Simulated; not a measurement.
# H7NOSi2: what the fields show

Input file:

```
crystal:
  periodic: [false, false, false]
  atoms:
    - { symbol: Si, position_ang: [0.0, 0.0, 0.0] }
    - { symbol: O, position_ang: [0.0, 0.0, 1.68] }
    - { symbol: Si, position_ang: [-1.3147, -0.4067, 2.6436] }
    - { symbol: H, position_ang: [-2.239, -1.2403, 1.8804] }
    - { symbol: H, position_ang: [-0.8506, -1.1432, 3.8157] }
    - { symbol: H, position_ang: [-1.9987, 0.8095, 3.0733] }
    - { symbol: "N", position_ang: [1.7163, 0.0, -0.6061] }
    - { symbol: H, position_ang: [2.2145, -0.918, -0.7868] }
    - { symbol: H, position_ang: [2.2175, 0.918, -0.7783] }
    - { symbol: H, position_ang: [-0.6877, 1.1914, -0.4862] }
    - { symbol: H, position_ang: [-0.6877, -1.1914, -0.4862] }
basis:
  gaussian: { orbitals: def2-SVP }
hamiltonian:
  xc: b3lyp
  dispersion: d4
relax:
  f_tol: 0.02
  max_steps: 40
output:
  orbitals: {}
```

Run with:

```sh
dft run input.yaml --threads 2 --pin off --max-ram 3072MiB --backend cpu --events-out ev --progress --plain --runs-dir out
```

The fields are those of the run's last geometry, not of the input's.

These are results of RKS B3LYP-D4/def2-SVP, not measurements.

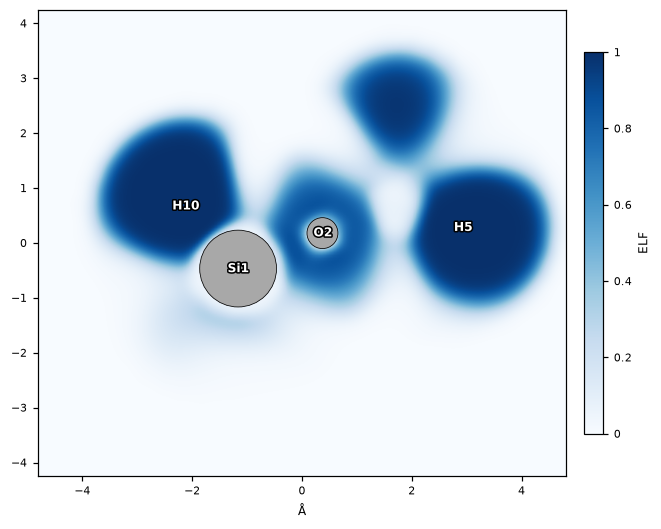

Figure 1. Electron localisation function on the plane of atoms O2, Si1 and H10. Grey discs cover the atomic cores.

### Read the bonding off the picture.

Atoms in the plane: Si, O and H. Si–O (1.67 Å): the ELF peaks at about 0.85 between the atoms (a polar covalent bond). Si–H (1.49 Å): the ELF climbs to about 1 towards the hydrogen, as it does in any bond to H. The ELF also peaks beside O2, away from the bonds: lone-pair regions.

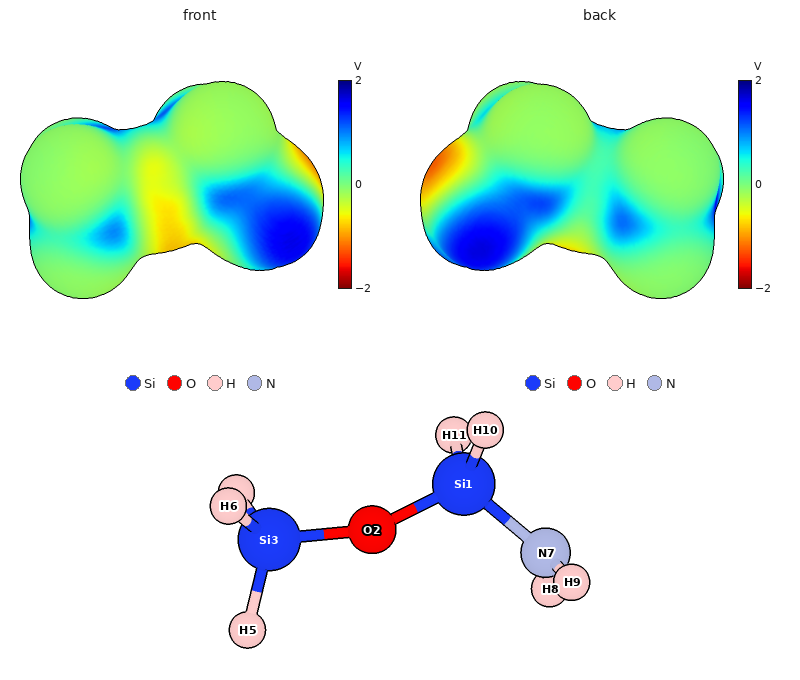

Figure 2. The electrostatic potential painted on the density surface at 0.002 e/bohr³, seen from the front and from behind; red is negative and blue positive. The bare structure is drawn below in the same view.

### Where is the surface potential most negative and most positive?

The most negative region (about −1.1 V, or −25 kcal/mol for a unit charge) lies over N7, the most positive (about +1.6 V, or +37 kcal/mol for a unit charge) over H8 and H9. N7 is a likely acceptor of a hydrogen bond.

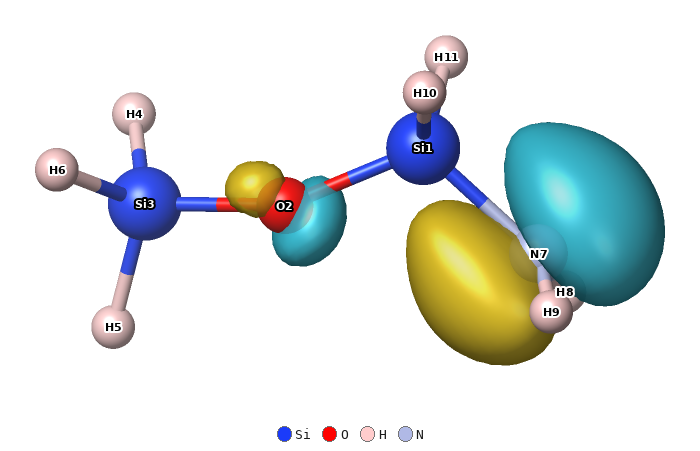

Figure 3. The HOMO at ±0.15 Å⁻³ᐟ² (yellow and cyan are the two phases), seen at a tilt.

### Describe this orbital and give its energy.

Its weight (Hirshfeld) is mainly on N7 (about 70 %); largely a lone pair of N7. Its energy is −7.28 eV.

Cost: the B3LYP-D4/def2-SVP relaxation behind this (11 atoms in its input) took 33 s of wall time on 2 threads of Arm Neoverse V1, with a peak memory of 0.2 GiB. The host was shared, and the program was a development build.
